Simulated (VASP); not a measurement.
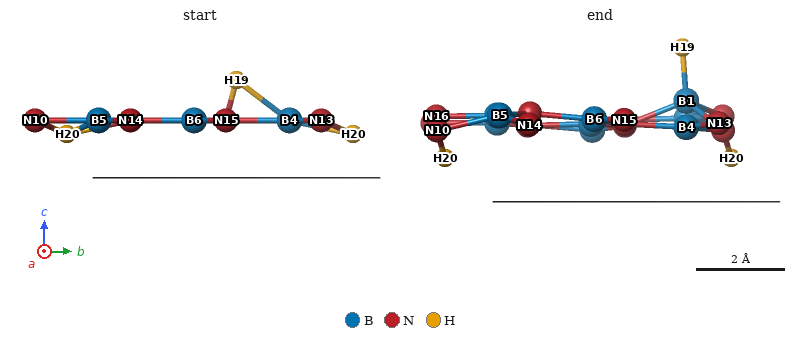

The structure of a slab of composition B₉H₂N₉ before (left) and after (right) a relaxation, at one scale.

A ball-and-stick model of the cell of the calculation, outlined in the plane, without the vacuum (origin shifted), seen along the a axis.

The run lets the atoms move in a fixed cell.

Computed with Kohn-Sham DFT of a periodic cell, PBE with D3(BJ), VASP PAW PBE potentials, recommended in VASP 6.6.1.

The input:
```
PREC = Accurate
ENCUT = 520
EDIFF = 1E-7
ISMEAR = 0
SIGMA = 0.05
LREAL = Auto
LASPH = T
NELM = 100
ALGO = Fast
ISIF = 2
LWAVE = F
LCHARG = F
GGA = PE
IVDW = 12
IBRION = 2
NSW = 80
EDIFFG = -0.03
```

Command:
```bash
cat potpaw_PBE.64/B/POTCAR potpaw_PBE.64/N/POTCAR potpaw_PBE.64/H/POTCAR > POTCAR
mpirun -np 1 vasp_std > vasp.out
```

Summarise the run.

The run was cut off at its time limit before the relaxation converged, so the last structure is only a point on the way. After 29 geometry steps the energy has fallen by 7.844 eV per cell of the calculation. Largest force component: 3.9 eV/Å at the start, 3.2 eV/Å at the end. The largest move relative to the layer's centre is that of an H atom, 1.32 Å at 56° to the normal (+c side). Largest moves by element: H 1.32 Å, B 0.45 Å, N 0.25 Å. The cell stays as it was. Near-neighbour distances that change, for instance: B–H 1.575 → 2.959 Å, H–N 1.039 → 2.218 Å, H–N 1.482 → 2.212 Å, B–H 1.482 → 2.196 Å. Bonds break, among them: H–N (1.04 → 2.22 Å). Among the angles between lasting bonds that change: N–B–N 120.0° → 103.1°, B–N–B 120.0° → 109.1°, N–B–N 120.0° → 109.6°. At step 1 the optimiser overshot: the energy rose above the start, and later steps came back. It ran on 1 thread of Intel(R) Xeon(R) Platinum 8488C (Sapphire Rapids), with other jobs on the host.

The PBE+D3(BJ) relaxation behind this (20 atoms in its input) was stopped at its time limit after 88 min of wall time on one MPI rank of Intel Xeon Platinum 8488C (Sapphire Rapids). The machine was shared, so the time is rough.
